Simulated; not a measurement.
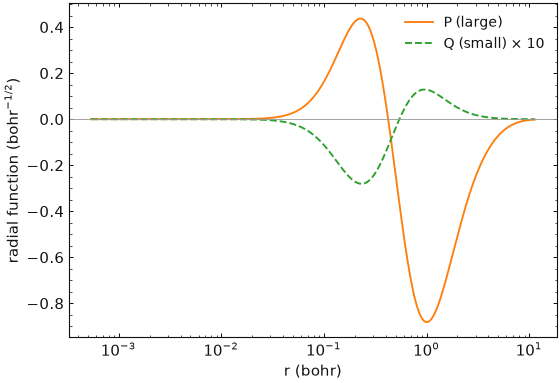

System: Pu⁺ (Z = 94, 93 electrons), configuration [Rn] 5f6 6d1 (open shells shared over both j by 2j + 1). Computed with the in-house radial solver: Dirac Kohn-Sham, PBE, spin-unpolarised, spherical densities, finite nucleus.

```
Z 94
configuration [Rn] 5f6 6d1
relativity Dirac
functional pbe,pbe
spin unpolarised
j_filling average
nucleus finite rms 5.8948 fm
c 137.035999084
```

The plot shows the large and small radial components of one occupied spinor.

### Which spinor (n, l, j) is it?

It is 5f7/2. The spinor has κ = −4: the large component has l = 3 and 1 radial node (r = 0.422 bohr), the small one has l = 4. The small component carries 0.031 % of the norm; ⟨r⟩ = 1.46 bohr and the eigenvalue is −6.57 eV. The nodes of P give n − l − 1 and its extent picks the shell; Q has as many nodes as P for κ < 0 and one more for κ > 0.

The run behind this needed 0.38 s of wall time on one thread (processor not recorded).
